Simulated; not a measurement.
# λ, α²F and ρ(T) of Ni(100) film of 3 layers, part 3 of 4

Each step names its level of theory.

So far, resistivity at 300 K (μΩ cm): step 5 (resistivity: q 2×2×1, k 6×6×1, scattering 12×12×1) 13.0. Also log mean phonon energy ħω_log, spin up (meV): step 5 16.6.

## Step 6: Coupling and resistivity: q 3×3×1, k 9×9×1, scattering 16×16×1

Level of this step: DFT PBE, scalar-relativistic, plane waves, PAW; PAW set soft_1.

The next rung changes the q mesh, which sets the reach of the force constants and couplings; the k mesh of the density and its response; the scattering mesh, which samples the Fermi surface.

Input file input.yaml:

```yaml
crystal:
  lattice:
    - [2.4198346145, 0.0, 0.0]
    - [0.0, 2.4198346145, 0.0]
    - [0.0, 0.0, 30.8399999296]
  atoms:
    - { symbol: Ni, position: [0.0, 0.0, 0.1780481476], spin: 0.84 }
    - { symbol: Ni, position: [0.5, 0.5, 0.2354085608], spin: 0.75 }
    - { symbol: Ni, position: [0.0, 0.0, 0.2927689741], spin: 0.84 }
  periodic: [true, true, false]
kpoints:
  mp_grid: { grid: [9, 9, 1] }
hamiltonian:
  xc: pbe
  pseudopotentials: { kind: paw, paw: { folder: soft_1 } }
scf:
  occupations: { method: gaussian, width: 0.15 }
output:
  eigenvalues: true
  populations: true
magnetization:
  spin_polarized: true
phonons:
  method: dfpt
  qmesh: [3, 3, 1]
  temperatures: { t_max: 1000, t_step: 50 }
  qpath:
    path: [[0.0, 0.0, 0.0], [0.0, 0.5, 0.0], [0.5, 0.5, 0.0], [0.0, 0.0, 0.0]]
    npoints: 10
  electrical_resistivity:
    mesh: [16, 16, 1]
    temperatures: [20.0, 50.0, 77.0, 100.0, 150.0, 200.0, 300.0, 400.0, 600.0, 800.0]
```

The run is started by

```
$ dft run input.yaml --threads 8 --pin off --max-ram 20480MiB --backend cpu --events-out ev --progress --plain --runs-dir out
```

Numbers of over 12 decimals in the logs are rounded to 6 here.

The program printed:

```text
[...]
Crystal: 3 atoms, lattice volume = 180.587 Å³
Basis set: ecut = 420 eV, 3447 PW (Γ), exchange–correlation on 36×36×432 points (8 copies of the dense FFT grid, shifted against one another)
Bands: 34, of which v1, the nominal top of the filled ones, is band 27 counted from 1 (26 counted from 0)
Symmetry: 16 space group operations
[...]
k-points: 15 of 81
[...]
Starting moments: Σ|m| = 2.43 μB on 3 of 3 sites
[...]
SCF 1 converged in 13 iterations: F = -17517.493791 eV  dr2 = 4.01e-9
[...]
k-points: 15 of 81 (irreducible under 8 space group operations)
[...]
Stability of the state it starts from, as read at its close in the collinear treatment: not read negative (Ritz values of 1 − χ₀K, real part plus size of imaginary part, from 0.81 to 1.1, by its mixing steps under the symmetry group of the SCF that read it); its run was given moments
[...]
SCF iter   9: F=-17517.493791 eV  HF=-17517.493791 eV  |F-HF|=1.16e-10  |Δ(HF+E_count)|=  1.38e-10  Δρ=3.20e-8 (↑1.29e-8 ↓3.20e-8)  dr2=2.26e-12  dr2_m=2.86e-13  M=2.045 μB ∫|m|=2.323 μB  ethr=1.00e-12  ⟨swp⟩=11.9  Hψ=6787  notcnv=0
SCF 2 converged in 9 iterations: F = -17517.493791 eV  dr2 = 2.26e-12
[...]
SCF iter   9: F=-17517.493791 eV  HF=-17517.493791 eV  |F-HF|=1.75e-10  |Δ(HF+E_count)|=  1.38e-10  Δρ=3.20e-8 (↑1.29e-8 ↓3.20e-8)  dr2=2.25e-12  dr2_m=2.88e-13  M=2.045 μB ∫|m|=2.323 μB  ethr=1.00e-12  ⟨swp⟩=3.0  Hψ=3303  notcnv=0
SCF 3 converged in 9 iterations: F = -17517.493791 eV  dr2 = 2.25e-12
[...]
SCF converged after 9 iterations
Magnetization: 2.0450 μB (28.0225 up, 25.9775 down)
Absolute magnetization: 2.3259 μB (∫|ρ↑−ρ↓|, with the PAW one-centre terms)
[...]
Per-site moments (μB) at R_I (Å): [(0.751077, 0.998182), (0.662961, 0.998182), (0.751077, 0.998182)]
Free energy (F): -17517.493791 eV
[...]
Internal energy: -17517.434463 eV  (E = F + TS)
E sigma→0 (E₀):  -17517.464127 eV
Entropy (-TS):   -0.059328 eV (-19.776 meV/atom)
Fermi energy:    -4.991247 eV
[...]
--- Band table (eV; the first three rows and the last of 30) ---
  k-point 0 ↑: bands = [... 23 lower, -6.1421, -6.0278, -5.6681, -5.5982, -5.5472, -5.5472, -5.5106, -3.6992, ... 3 higher]
  k-point 1 ↑: bands = [... 23 lower, -6.3244, -5.9881, -5.9544, -5.8148, -5.5946, -5.5010, -4.9785, -2.9526, ... 3 higher]
  k-point 2 ↑: bands = [... 23 lower, -6.2594, -6.0613, -6.0535, -6.0233, -5.6728, -5.5201, -3.9646, -1.5010, ... 3 higher]
  k-point 14 ↓: bands = [... 23 lower, -4.9289, -4.6940, -4.3941, -4.3096, -1.5689, -0.2453, 1.3981, 2.9834, ... 3 higher]
  ° read free of the cell's end (the report's vacuum.weakly_bound_levels)
[...]
ASR residual: 4.848e-5 → 0.000e0 eV/Å²; symmetrization residual: 2.549e-7 eV/Å²
[...]
ASR residual per site (eV/Å²): 4.85e-5 4.42e-5 4.82e-5
  Γ frequencies (cm⁻¹): 0.00 0.00 0.00 109.91 109.91 167.03 192.18 192.18 258.87
--- Phonons (arbitrary-q DFPT): 3 irreducible q on the 3×3×1 mesh ---
[...]
q = [0.0000, 0.3333, 0.0000] (star 4, 9 solved perturbations on 45 of 81 k-point pairs; hermiticity 2.59e-8, symmetrization 3.24e-10, taken by the last average 8.30e-9): 66.08 85.15 113.62 133.14 155.10 177.98 217.50 265.22 280.86
[...]
interpolated dispersion: 31 rows × 9 modes
[...]
--- Electrical resistivity: potentials and phonons of a 3×3×1 supercell ---
[...]
at the Fermi level of each mesh (of a tensor half of its trace):
[...]
16×16×1     up              0.5104              2.3138    0.0749    0.0657          17.230
        16×16×1   down              3.6043              1.7657    0.2941    0.3236          18.645
          8×8×1     up              0.4963              2.1518    0.0651    0.0695          17.459
          8×8×1   down              4.0482              1.9225    0.3271    0.4389          18.349
          4×4×1     up              0.3454              1.3281    0.0538    0.0498          16.092
          4×4×1   down              2.1975              0.7594    0.1406    0.1382          18.128
  resistivity on the deck's mesh, µΩ·cm:
[...]
20.00     1.0822e-2              no     1.0822e-2     1.0822e-2      0.0000e0       2.0879e-2         3.0387e-2
     50.00     3.9905e-1              no     3.9905e-1     3.9905e-1      0.0000e0       5.5130e-1         5.8445e-1
     77.00      1.3235e0              no      1.3235e0      1.3235e0      0.0000e0        1.6222e0          1.7341e0
    100.00      2.3532e0              no      2.3532e0      2.3532e0      0.0000e0        2.7360e0          2.9543e0
    150.00      4.7797e0              no      4.7796e0      4.7797e0      0.0000e0        5.3372e0          5.7689e0
    200.00      7.1848e0              no      7.1848e0      7.1848e0      0.0000e0        8.0033e0          8.5447e0
    300.00      1.1896e1              no      1.1896e1      1.1896e1      0.0000e0        1.3388e1          1.3983e1
    400.00      1.6556e1              no      1.6556e1      1.6556e1      0.0000e0        1.8808e1          1.9364e1
    600.00      2.5993e1              no      2.5993e1      2.5993e1      0.0000e0        2.9776e1          3.0243e1
    800.00      3.5501e1              no      3.5501e1      3.5501e1      0.0000e0        4.0997e1          4.1194e1
  sheet resistance at 20 K: 0.03509 Ω
[...]
sheet resistance at 50 K: 1.294 Ω
[...]
sheet resistance at 77 K: 4.292 Ω
[...]
sheet resistance at 100 K: 7.630 Ω
[...]
sheet resistance at 150 K: 15.50 Ω
[...]
sheet resistance at 200 K: 23.30 Ω
[...]
sheet resistance at 300 K: 38.57 Ω
[...]
sheet resistance at 400 K: 53.68 Ω
[...]
sheet resistance at 600 K: 84.28 Ω
[...]
sheet resistance at 800 K: 115.1 Ω
[...]
vibrations of 9 cells: unjudged by the run; compare a larger repeat
[...]
--- Löwdin populations: 3 sites ---
  site symbol       q [e]    m [muB]
     0     Ni     17.8040     0.7482
     1     Ni     17.7620     0.6478
     2     Ni     17.8040     0.7482
  spilling = 0.011666 (of n_electrons = 54.000000)
```

It took 11 min on 8 threads of Arm Neoverse N1, shared host; peak memory 2.6 GiB; 78 min of CPU time.

Numbers from this step:

```
magnetization                                     : 2.045 μB
absolute magnetization                            : 2.326 μB
site moments                                      : 0.7511, 0.6630, 0.7511 μB
zero point energy                                 : 0.1009 eV/cell
highest frequency, solved or plainly interpolated : 306.4 cm⁻¹
sheet resistance 300K                             : 38.57 Ω/square, mean in the plane
resistivity at 300 K                              : 11.9 μΩ cm, mean of the axes, of the whole cell with its vacuum
coupling constant λ, spin up                      : 0.07495
coupling constant λ, spin down                    : 0.2941
log mean phonon energy ħω_log, spin up            : 17.23 meV
log mean phonon energy ħω_log, spin down          : 18.65 meV
density of states at the Fermi level, spin up     : 0.5104 states/eV a spin and cell
density of states at the Fermi level, spin down   : 3.604 states/eV a spin and cell
transport coupling constant λ_tr, spin up         : 0.06574, 0.06574, 0 (xx, yy, zz)
transport coupling constant λ_tr, spin down       : 0.3236, 0.3236, 0 (xx, yy, zz)
Drude plasma energy, spin up                      : 2.314, 2.314, 0 eV (xx, yy, zz)
```

Solved on the 3×3×1 mesh alone; all other wavevectors are interpolated. Phonon branches along the path, in cm⁻¹:

```csv
point,branch 1,branch 2,branch 3,branch 4,branch 5,branch 6,branch 7,branch 8,branch 9
Γ,0,0,0,110,110,167,192,192,259
X,75,80,133,138,146,167,242,279,306
M,171,176,188,216,216,236,236,296,296
Γ,0,0,0,110,110,167,192,192,259
```

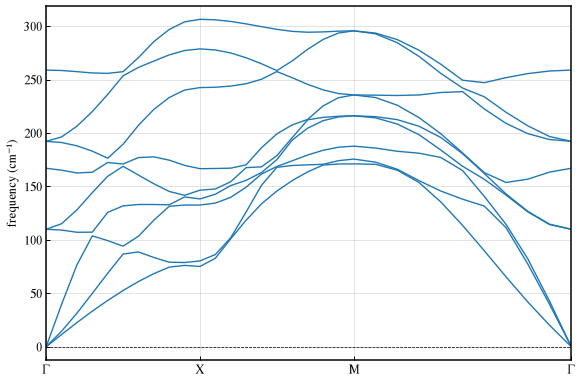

Phonon branches along the path.

One curve a spin channel. Table of Eliashberg function α²F by phonon energy:

```csv
phonon energy (meV),α²F up,α²F tr up,α²F down,α²F tr down
2.5,7.9e-4,2.0e-4,0.00188,7.8e-4
5.0,0.00210,4.7e-4,0.00437,0.00434
7.5,0.00499,0.00158,0.0118,0.0127
10.0,0.0131,0.0126,0.0454,0.0452
12.5,0.0166,0.0111,0.0426,0.0506
15.0,0.0194,0.0151,0.0565,0.0668
17.5,0.0309,0.0321,0.132,0.146
20.0,0.0296,0.0250,0.206,0.210
22.5,0.0293,0.0316,0.248,0.295
25.0,0.0263,0.0302,0.124,0.149
27.5,0.0145,0.0171,0.0763,0.0697
30.0,0.0510,0.0416,0.149,0.147
32.5,0.0239,0.0207,0.0524,0.0684
35.0,0.0155,0.0209,0.0421,0.0593
37.5,0.00835,0.00609,0.0462,0.0308
```

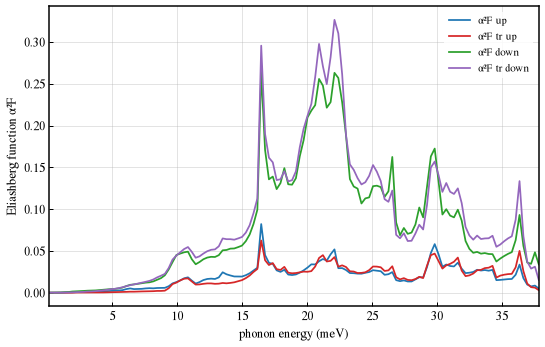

Eliashberg function α²F, plotted against phonon energy.

Of the whole cell with its vacuum, so only the sheet resistance is a property of the layer; the means are those of the plane. Resistivity, by row:

```csv
T (K),ρ_xx (μΩ cm),ρ_yy,ρ_zz,"ρ by Ziman's lowest order, mean","ρ by relaxation times, mean",within 2 % of the coarser mesh
20,0.01082,0.01082,-,0.02088,0.03039,no
50,0.399,0.399,-,0.5513,0.5844,no
77,1.324,1.324,-,1.622,1.734,no
100,2.353,2.353,-,2.736,2.954,no
150,4.78,4.78,-,5.337,5.769,no
200,7.185,7.185,-,8.003,8.545,no
300,11.9,11.9,-,13.39,13.98,no
400,16.56,16.56,-,18.81,19.36,no
600,25.99,25.99,-,29.78,30.24,no
800,35.5,35.5,-,41,41.19,no
```

The cell's resistivity over its height. The sheet resistance, along x by temperature:

```csv
temperature (K),"sheet resistance, along x (Ω/square)"
20,0.0351
50,1.29
77,4.29
100,7.63
150,15.5
200,23.3
300,38.6
400,53.7
600,84.3
800,115
```

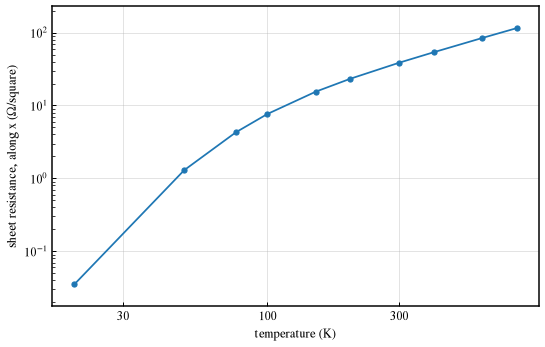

Sheet resistance, along x against temperature.

Some points of the scattering mesh along the symmetry lines, up to three branches each (those of largest λ), at most 39 rows; the frequencies are those of the scattering step, which can differ from the solved and plainly interpolated ones; single rows converge slowly. Mode couplings:

```csv
q1,q2,q3,branch,ħω (meV),λ_q,half width (meV)
0,0.3125,0,1,7.81,0.044,0.0173
0,0.3125,0,2,10.83,0.0365,0.0276
0,0.3125,0,5,19.65,0.0258,0.0645
0.125,0.5,0,3,17.85,0.0658,0.136
0.125,0.5,0,4,18.98,0.0378,0.0879
0.125,0.5,0,5,20.09,0.052,0.136
0.375,0.5,0,1,20.71,0.0656,0.182
0.375,0.5,0,3,22.54,0.071,0.233
0.375,0.5,0,6,27.23,0.0496,0.238
0.3125,0.3125,0,1,17.41,0.0368,0.072
0.3125,0.3125,0,2,18.34,0.0483,0.105
0.3125,0.3125,0,6,25.21,0.0388,0.159
```

Largest shares of lambda; single rows converge slowly. Strongest modes:

```csv
q1,q2,q3,star,branch,ħω (meV),λ_q,half width (meV)
0,0.0625,0,4,1,1.767,0.1522,0.00307
0.0625,0.375,0,8,1,10.43,0.07097,0.04989
0.375,0.4375,0,8,3,22.59,0.06865,0.2264
0.0625,0.3125,0,8,1,9.71,0.06719,0.04095
0,0.125,0,4,1,3.474,0.1337,0.01043
0,0.1875,0,4,1,5.072,0.1204,0.02002
0.125,0.25,0,8,2,13.22,0.05917,0.06686
0.3125,0.4375,0,8,1,19.41,0.05851,0.1425
```

300 K. The cumulative share of the conductivity, along x by mean free path:

```csv
mean free path (nm),"cumulative share of the conductivity, along x"
1.58,0.00335
2.51,0.0278
3.98,0.0744
5.62,0.0994
8.91,0.109
14.1,0.111
22.4,0.113
31.6,0.133
50.1,0.605
79.4,0.974
```

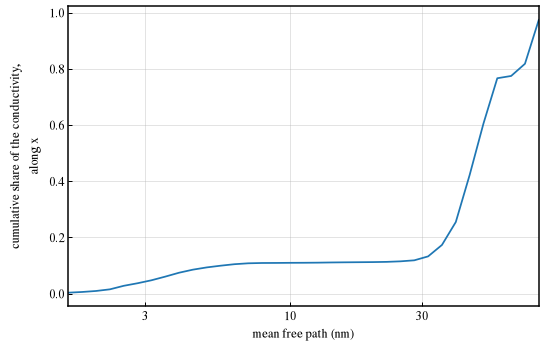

Cumulative share of the conductivity, along x, plotted against mean free path.

Resistivity by mesh:

```csv
mesh,T (K),mean rho (μΩ cm)
16x16x1,20,0.01082
16x16x1,300,11.9
16x16x1,800,35.5
8x8x1,20,0.01299
8x8x1,300,14.09
8x8x1,800,41.34
4x4x1,20,0.04573
4x4x1,300,29.59
4x4x1,800,89.92
```

Harmonic. Thermo, by row:

```csv
T (K),F_vib (meV/atom),S (J/mol-atom/K),C_V (J/mol-atom/K)
0,33.65,0,0
50,33.28,2.415,5.556
100,30.31,9.338,14.69
150,23.63,16.28,19.26
200,13.63,22.15,21.44
250,0.84,27.07,22.6
300,-14.31,31.26,23.27
350,-31.46,34.88,23.69
400,-50.38,38.06,23.98
450,-70.85,40.9,24.17
500,-92.72,43.45,24.31
550,-115.8,45.77,24.42
600,-140.1,47.9,24.5
650,-165.5,49.87,24.56
700,-191.8,51.69,24.61
750,-219,53.39,24.65
800,-247.1,54.98,24.69
850,-276,56.48,24.71
900,-305.6,57.89,24.74
950,-336,59.23,24.76
1000,-367,60.5,24.77
```

No LO-TO term; unit eigenvectors of the mass-weighted matrix. Modes at Γ:

```csv
mode,frequency (cm⁻¹),symmetry
1,0.0,unnamed
2,0.0,unnamed
3,0.0,unnamed
4,109.9,Eg
5,109.9,Eg
6,167.0,A1g
7,192.2,Eu
8,192.2,Eu
9,258.9,A2u
```

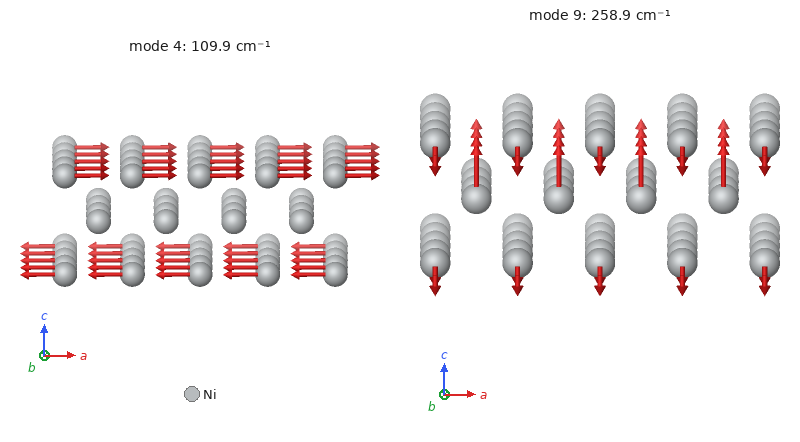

Displacement patterns of modes 4 and 9 at Γ; arrows are exaggerated. 4×4×1 cells are drawn. Some periodic images of atoms are drawn too.

Some states were left unconverged by the eigensolver. By its own test the run is not converged in the mesh. λ = 0.267 and 38.6 Ω per square at 300 K, against 0.298 and 42.2 in the run with q 2×2×1, k 6×6×1, scattering 12×12×1 (-10.5 % and -8.7 %). The run's own test puts 18 % between its two finest meshes on the component of the resistivity at 300 K that moves most, more than that change. By the run's own test λ of one spin channel moves by 13 % between its two finest scattering meshes.

## Step 7: Resistivity, another input

A variant of the input.

This step: DFT PBE, scalar-relativistic, plane waves, PAW.

input.yaml, the sections that differ from step 6:

```yaml
kpoints:
  mp_grid: { grid: [6, 6, 1] }
scf:
  occupations: { method: tetrahedron }
  max_iter: 90
phonons:
  method: dfpt
  qmesh: [2, 2, 1]
  temperatures: { t_max: 1000, t_step: 50 }
  qpath:
    path: [[0.0, 0.0, 0.0], [0.0, 0.5, 0.0], [0.5, 0.5, 0.0], [0.0, 0.0, 0.0]]
    npoints: 10
  electrical_resistivity:
    mesh: [12, 12, 1]
    temperatures: [20.0, 50.0, 77.0, 100.0, 150.0, 200.0, 300.0, 400.0, 600.0, 800.0]
  electron_occupations: "off"
# crystal, hamiltonian, output, magnetization: as in step 6
```

The program printed:

```text
Error: phonons.electrical_resistivity / phonons.superconductivity / phonons.carrier_mobility with scf.occupations.method: tetrahedron|tetrahedron_uncorrected without phonons.carrier_mobility — the states about a metal's Fermi level are weighed by a smearing's width, and tetrahedra have none; use a smeared scf.occupations method
```

Run time: 0.03 s. Hardware: 8 threads; peak memory 0.036 GiB.

The program refused the input before any cycle.

The program's message: “Error: phonons.electrical_resistivity / phonons.superconductivity / phonons.carrier_mobility with scf.occupations.method: tetrahedron|tetrahedron_uncorrected without phonons.carrier_mobility — the sta …”

The change that led to it: smear = ["te", 0].

(Continued in part 4 of 4.)

[Logs are printed without paths, hosts, clocks, repeated set-up lines and the standing remarks that a program may print on its own settings, such as how far it seeks lower states.]

[Hosts, paths, dates, database ids (printed as entryN), source tags and the programs' standing remarks are cut or masked in the printed files.]
